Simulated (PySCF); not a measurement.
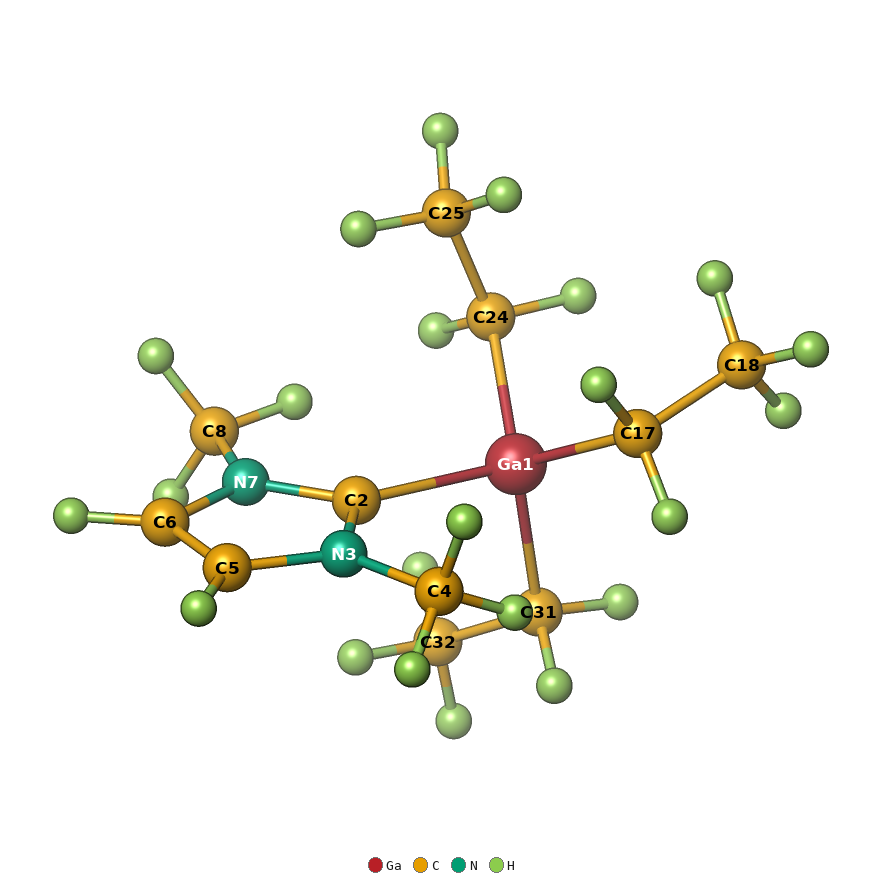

Distant atoms are faded towards the background colour. The geometry was computed by an optimisation with PBE0-D3(BJ)/def2-SVP. No frequency run is at hand to confirm it as a minimum.

What is the conformation of the ring C2–N3–C5–C6–N7?

Answer. It is planar. The Cremer–Pople amplitude Q is 0.00 Å.

Give the torsion angles round the ring, beginning with the bond from its second to its third atom.

Answer. 0°, 0°, 0°, 0°, −1°.

Time and hardware: the PBE0-D3(BJ)/def2-SVP geometry optimisation behind this (37 atoms in its input) needed 16 min of wall time on 2 threads of Intel Xeon 6975P-C, with a peak memory of 3.4 GiB. The host was shared with other jobs.
